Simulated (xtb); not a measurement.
Frequency calculation of C$_{2}$H$_{8}$Si$_{2}$ (part 1 of 2)

The run: frequency calculation of C$_{2}$H$_{8}$Si$_{2}$. Method and program: GFN2-xTB (xtb 6.7.1).

The geometry was optimised with GFN2-xTB.

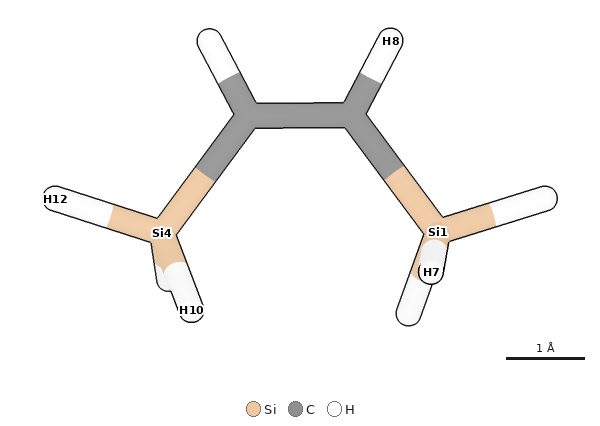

*The structure as given in the input (stick view, seen at a tilt; atoms are numbered from 1 in the order of the input).*

Key numbers:

```csv
quantity,value
outcome,converged
electrons treated,24
total energy,−11.768598 hartree
dispersion energy,−0.008290 hartree
basis functions,36
HOMO,−10.37 eV
LUMO,−6.76 eV
zero-point energy,0.078512 hartree
dipole moment,0.31 D
"wavenumbers, lowest and highest",38 and 2987 cm⁻¹
hardware,"1 thread of Intel Xeon @ 2.60GHz (Ice Lake), 24 GiB of memory available, shared host"
peak memory,0.073 GiB
```

Notes:

Settings chosen away from the usual ones: method = gfn2-xtb; task = frequencies; x = {"hess_step": 0.001}; geo = {"prev": "A"}.

The input (input.xyz):
```
12

Si    -0.71401     1.69025    -0.26168
C     -0.34073     0.44204     1.09679
C      0.21492    -0.75891     0.94461
Si     0.77157    -1.54526    -0.67237
H     -1.28195     1.02368    -1.43513
H     -1.68018     2.65638     0.27190
H      0.51478     2.39704    -0.63728
H     -0.60963     0.75448     2.10342
H      0.36695    -1.36575     1.83448
H      1.46320    -0.56599    -1.51292
H     -0.38990    -2.08301    -1.38815
H      1.68498    -2.64494    -0.34371
```

File input.inp:
```
$chrg 0
$spin 0
$hess
   step=0.001
$end
```

Command:
```bash
xtb input.xyz --gfn 2 -I input.inp --hess --parallel 1 | tee out.txt
```

Log:
```
* xtb version 6.7.1
   ID    Z sym.   atoms
    1   14 Si     1, 4
    2    6 C      2, 3
    3    1 H      5-12

           -------------------------------------------------
          |                Calculation Setup                |
           -------------------------------------------------

          program call               : xtb input.xyz --gfn 2 -I input.inp --hess --parallel 1
          coordinate file            : input.xyz
          omp threads                :                     1

           -------------------------------------------------
          |                 G F N 2 - x T B                 |
           -------------------------------------------------

      * Hamiltonian:
        H0-scaling (s, p, d)           1.850000    2.230000    2.230000
        zeta-weighting                 0.500000
      * Dispersion:
        s8                             2.700000
        a1                             0.520000
        a2                             5.000000
        s9                             5.000000
      * Repulsion:
        kExp                           1.500000    1.000000
        rExp                           1.000000
      * Coulomb:
        alpha                          2.000000
        third order                    shell-resolved
        anisotropic                    true
        a3                             3.000000
        a5                             4.000000
        cn-shift                       1.200000
        cn-exp                         4.000000
        max-rad                        5.000000

          ...................................................
          :                      SETUP                      :
          :.................................................:
          :  # basis functions                  36          :
          :  # atomic orbitals                  34          :
          :  # shells                           18          :
          :  # electrons                        24          :
          :  max. iterations                   250          :
          :  Hamiltonian                  GFN2-xTB          :
          :  restarted?                      false          :
          :  GBSA solvation                  false          :
          :  PC potential                    false          :
          :  electronic temp.          300.0000000     K    :
          :  accuracy                    1.0000000          :
          :  -> integral cutoff          0.2500000E+02      :
          :  -> integral neglect         0.1000000E-07      :
          :  -> SCF convergence          0.1000000E-05 Eh   :
          :  -> wf. convergence          0.1000000E-03 e    :
          :  Broyden damping             0.4000000          :
          :  net charge                          0          :
          :  unpaired electrons                  0          :
          ...................................................

 iter      E             dE          RMSdq      gap      omega  full diag
   1    -11.8115793 -0.118116E+02  0.570E+00    4.06       0.0  T
   2    -11.9286561 -0.117077E+00  0.240E+00    3.63       1.0  T
   3    -11.9308645 -0.220837E-02  0.195E+00    3.56       1.0  T
   4    -11.9325733 -0.170880E-02  0.118E+00    3.58       1.0  T
   5    -11.9327578 -0.184484E-03  0.386E-01    3.61       1.0  T
   6    -11.9328739 -0.116187E-03  0.114E-01    3.60       1.0  T
   7    -11.9328709  0.309674E-05  0.425E-02    3.61       1.0  T
   8    -11.9328758 -0.490891E-05  0.336E-03    3.61       8.6  T
   9    -11.9328758 -0.104228E-07  0.208E-03    3.61      13.9  T
  10    -11.9328758  0.437759E-08  0.147E-03    3.61      19.6  T
  11    -11.9328758 -0.112533E-07  0.604E-04    3.61      47.8  T
  12    -11.9328758 -0.944208E-09  0.167E-04    3.61     172.7  T

   *** convergence criteria satisfied after 12 iterations ***

         #    Occupation            Energy/Eh            Energy/eV
      -------------------------------------------------------------
         1        2.0000           -0.7229841             -19.6734
       ...           ...                  ...                  ...
         6        2.0000           -0.4341052             -11.8126
         7        2.0000           -0.4265469             -11.6069
         8        2.0000           -0.4249150             -11.5625
         9        2.0000           -0.4222283             -11.4894
        10        2.0000           -0.4150954             -11.2953
        11        2.0000           -0.4000111             -10.8849
        12        2.0000           -0.3809855             -10.3671 (HOMO)
        13                         -0.2484282              -6.7601 (LUMO)
        14                         -0.1804181              -4.9094
        15                         -0.1759632              -4.7882
        16                         -0.1658865              -4.5140
        17                         -0.1657376              -4.5100
       ...                                ...                  ...
        34                          0.7886965              21.4615
      -------------------------------------------------------------
                  HL-Gap            0.1325573 Eh            3.6071 eV
             Fermi-level           -0.3147069 Eh           -8.5636 eV

 SCC (total)                   0 d,  0 h,  0 min,  0.007 sec
 SCC setup                      ...        0 min,  0.000 sec (  0.995%)
 Dispersion                     ...        0 min,  0.000 sec (  0.604%)
 classical contributions        ...        0 min,  0.000 sec (  0.214%)
 integral evaluation            ...        0 min,  0.001 sec ( 14.730%)
 iterations                     ...        0 min,  0.003 sec ( 51.383%)
 molecular gradient             ...        0 min,  0.002 sec ( 30.896%)
 printout                       ...        0 min,  0.000 sec (  1.065%)

         :::::::::::::::::::::::::::::::::::::::::::::::::::::
         ::                     SUMMARY                     ::
         :::::::::::::::::::::::::::::::::::::::::::::::::::::
         :: total energy             -11.768598087520 Eh    ::
         :: gradient norm              0.000022801906 Eh/a0 ::
         :: HOMO-LUMO gap              3.607066775638 eV    ::
         ::.................................................::
         :: SCC energy               -11.932864940082 Eh    ::
         :: -> isotropic ES            0.022325874518 Eh    ::
         :: -> anisotropic ES          0.005624155041 Eh    ::
         :: -> anisotropic XC          0.009949641604 Eh    ::
         :: -> dispersion             -0.008290462975 Eh    ::
         :: repulsion energy           0.164266852562 Eh    ::
         :: add. restraining           0.000000000000 Eh    ::
         :: total charge               0.000000000000 e     ::
         :::::::::::::::::::::::::::::::::::::::::::::::::::::

           -------------------------------------------------
          |                Numerical Hessian                |
           -------------------------------------------------
step length          :   0.00100
SCC accuracy         :   0.30000
Hessian scale factor :   1.00000
frozen atoms in %    :   0.00000    0
RMS gradient         :   0.00002
estimated CPU  time      0.01 min

writing file <hessian>.

 projected vibrational frequencies (cm⁻¹)
eigval :       -0.00    -0.00    -0.00    -0.00    -0.00     0.00
eigval :       37.99    58.33   141.82   260.73   374.60   489.31
eigval :      529.61   554.96   590.78   681.95   683.67   766.33
eigval :      780.71   785.14   786.04   795.36   797.40   813.94
eigval :      962.62  1195.27  1340.70  1630.51  2229.70  2230.90
eigval :     2238.40  2239.44  2254.26  2258.16  2966.75  2987.35
           -------------------------------------------------
          |                Property Printout                |
           -------------------------------------------------

    * Orbital Energies and Occupations

         #    Occupation            Energy/Eh            Energy/eV
      -------------------------------------------------------------
         1        2.0000           -0.7229846             -19.6734
         2        2.0000           -0.7060645             -19.2130
         3        2.0000           -0.5896931             -16.0464
         4        2.0000           -0.5130054             -13.9596
         5        2.0000           -0.4862060             -13.2303
         6        2.0000           -0.4341054             -11.8126
         7        2.0000           -0.4265471             -11.6069
         8        2.0000           -0.4249154             -11.5625
         9        2.0000           -0.4222284             -11.4894
        10        2.0000           -0.4150956             -11.2953
        11        2.0000           -0.4000110             -10.8849
        12        2.0000           -0.3809859             -10.3672 (HOMO)
        13                         -0.2484284              -6.7601 (LUMO)
        14                         -0.1804188              -4.9094
        15                         -0.1759638              -4.7882
        16                         -0.1658872              -4.5140
        17                         -0.1657383              -4.5100
        18                         -0.1545039              -4.2043
        19                         -0.1426503              -3.8817
        20                         -0.0686036              -1.8668
        21                         -0.0677377              -1.8432
        22                         -0.0576190              -1.5679
        23                         -0.0194858              -0.5302
       ...                                ...                  ...
        34                          0.7886962              21.4615
      -------------------------------------------------------------
                  HL-Gap            0.1325575 Eh            3.6071 eV
             Fermi-level           -0.3147071 Eh           -8.5636 eV

     #   Z          covCN         q      C6AA      α(0)
     1  14 Si       3.643     0.438    99.117    19.092
     2   6 C        2.795    -0.136    31.467     9.189
     3   6 C        2.795    -0.136    31.467     9.189
     4  14 Si       3.643     0.438    99.117    19.092
     5   1 H        0.918    -0.106     5.770     3.757
     6   1 H        0.917    -0.107     5.831     3.777
     7   1 H        0.917    -0.104     5.690     3.731
     8   1 H        0.925     0.015     2.817     2.625
     9   1 H        0.925     0.015     2.817     2.625
    10   1 H        0.918    -0.106     5.770     3.757
    11   1 H        0.917    -0.104     5.690     3.731
    12   1 H        0.917    -0.107     5.831     3.777

 Mol. C6AA /au·bohr⁶  :       2366.055249
 Mol. C8AA /au·bohr⁸  :      83521.071027
 Mol. α(0) /au        :         84.340089
```
